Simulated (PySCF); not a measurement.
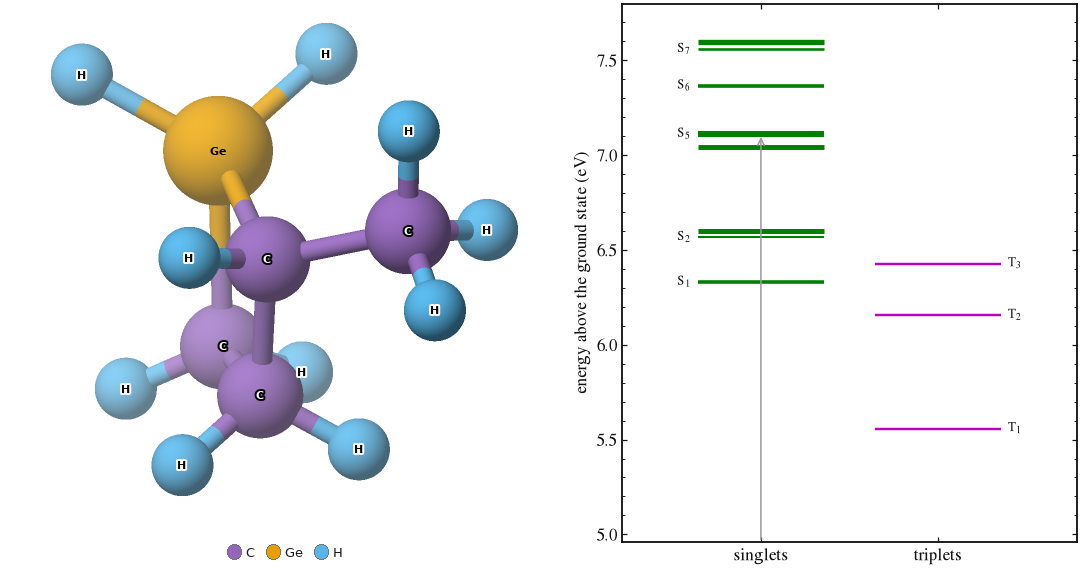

State diagram of C₄H₁₀Ge, SMILES C[C@@H]1C[CH2][GeH2]1, singlet. Vertical TDDFT excitations, B3LYP/def2-SVPD with PySCF, at a GFN2-xTB geometry (no frequency check), gas phase. Triplets in the Tamm-Dancoff approximation; only the lowest 8 singlets and 3 triplets were computed. Thicker singlet lines are brighter; the arrow marks the brightest. S0, at zero, lies below the range drawn.

What character does the calculation give T1?

Mainly HOMO → LUMO (93 %).

How many of the triplet levels drawn lie below S1?

2 of 3 (T1 5.56 eV, T2 6.16 eV, T3 6.43 eV; S1 6.33 eV).

What is the vertical gap between S1 and T1?

0.77 eV: S1 at 6.33 eV, T1 at 5.56 eV.

Note: states above the negative HOMO energy depend on the basis; the tight-binding geometry is rougher than a DFT one and adds to the error; one conformer of a flexible molecule; core orbitals are frozen in the response.

The TDDFT B3LYP/def2-SVPD run behind this (15 atoms in its input) needed 79 s (wall time) on one thread of Intel Xeon at 2.5 GHz, with a peak memory of 0.76 GiB. The host was shared with other jobs.
